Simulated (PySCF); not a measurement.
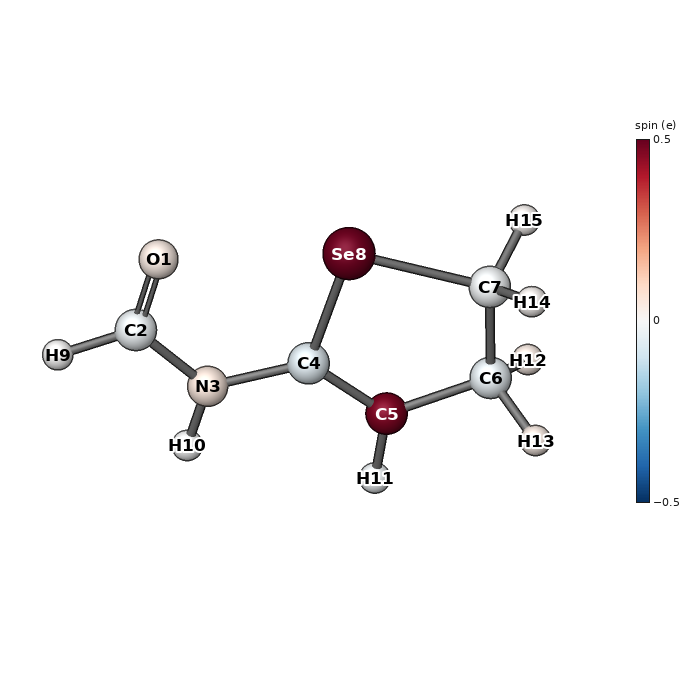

Atoms are coloured by their Mulliken spin populations. The species has charge +1 and is a spin doublet. The geometry was computed by an optimisation with GFN2-xTB. No frequency run is at hand to confirm it as a minimum. Properties computed with UKS B3LYP, def2-TZVP-core on Se, pcH-1 on C H N O, non-relativistic (PySCF 2.14.0).

Give the Mulliken spin populations atom by atom.

| atom | value (e) |
| --- | --- |
| O1 | 0.04 |
| C2 | −0.03 |
| N3 | 0.05 |
| C4 | −0.05 |
| C5 | 0.47 |
| C6 | −0.04 |
| C7 | −0.01 |
| Se8 | 0.49 |
| H9 | 0.00 |
| H10 | 0.00 |
| H11 | −0.02 |
| H12 | 0.04 |
| H13 | 0.04 |
| H14 | 0.02 |
| H15 | 0.02 |

Mulliken values depend strongly on the basis set. The geometry is semi-empirical. Around Se such bond lengths and angles can be off by a tenth of an ångström or more and by several degrees, and values that hang on the shape move with them.

Time and hardware: the PySCF run behind this (15 atoms in its input) took 5 min on one thread of Arm Neoverse V2, with a peak memory of 1.4 GiB. The host was shared with other jobs.
